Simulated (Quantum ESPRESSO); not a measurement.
# The band structure of ZrS₂

A single layer of ZrS₂ with a hexagonal cell, 2.9 Å from its lowest to its highest nuclei, with a = 3.686 Å in the plane. The bands below were computed with PBE in Quantum ESPRESSO (a plane-wave cutoff of 789 eV). Dots are the computed points. Zero is the top of the valence band.

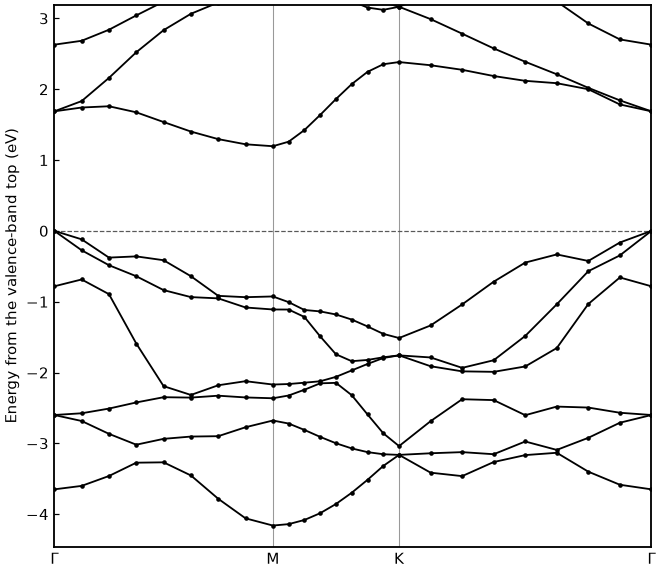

**Where on the path does the valence band peak?** At Γ.

**Where is the bottom of the conduction band?** At M.

**Is the gap on this path direct, and how large is it?** Indirect, 1.20 eV; the smallest vertical gap is 1.69 eV.

PBE as a rule gives too small a gap, so the measured one is probably larger.

Measured cost of this study's runs, whether or not they are used above (Quantum ESPRESSO's pw.x, PBE, ZrS2, 3 atoms, cutoff 58 Ry), all on 8 MPI ranks of Arm Neoverse V1, shared host:

| run | k-mesh | wall time |
| --- | --- | --- |
| SCF | 9×9×1 | 9.1 s |
| bands at fixed density | – | 5.8 s |

Each time is that of one step. Some steps read the files of earlier runs, which need not all be listed here.

[This study's Quantum ESPRESSO runs used version 7.5.]
